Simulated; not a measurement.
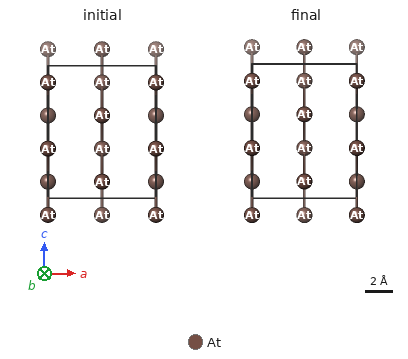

The structure of solid At (built on the solid type) (coarse preliminary run) before (left) and after (right) a relaxation, at one scale.

The picture is a ball-and-stick view of the conventional cell (2 times the calculation's cell), seen along the b axis. Lengths and directions refer to the drawn axes.

Case: volume 45.028 Å^3/atom.

These are results of DFT LDA, scalar-relativistic, plane waves, PAW, not measurements. Set-up: plane-wave cutoff 600 eV; k-point mesh 4 × 4 × 2; occupations gaussian; smearing width 0.05 eV; no spin polarisation; cell relaxed at fixed volume; force threshold 0.04 eV/Å; at most 40 steps.

Q: Describe what moved and what it gained.

A: Over 2 accepted moves (3 points after the start) the energy falls by 9.6 meV per atom. Largest force component: 0.12 eV/Å at the start, 0.027 eV/Å at the end. Pressure: 0.38 GPa at the start and −0.82 GPa at the end. At 1 point the geometry stayed and the basis and grid were re-selected for the new cell (energy shift of 0.2 meV per atom at most each time). The largest moves relative to the cell, 0.005 Å, are those of At atoms. The drawn cell changes at constant volume: a 8.228 → 7.989 Å (−2.9 %), b 4.338 → 4.407 Å (+1.6 %), c 10.092 → 10.232 Å (+1.4 %). Some distances before and after: At–At 3.322 → 3.371 Å, At–At 2.961 → 3.008 Å. The space group stays Cmce (No. 64).

Limits of the set-up: the cutoff lies below the recommended one.

Timing: the LDA fixed-volume relaxation behind this (4 atoms in its input) took 8.9 s of wall time on 4 threads (processor not recorded). The program was a development build.
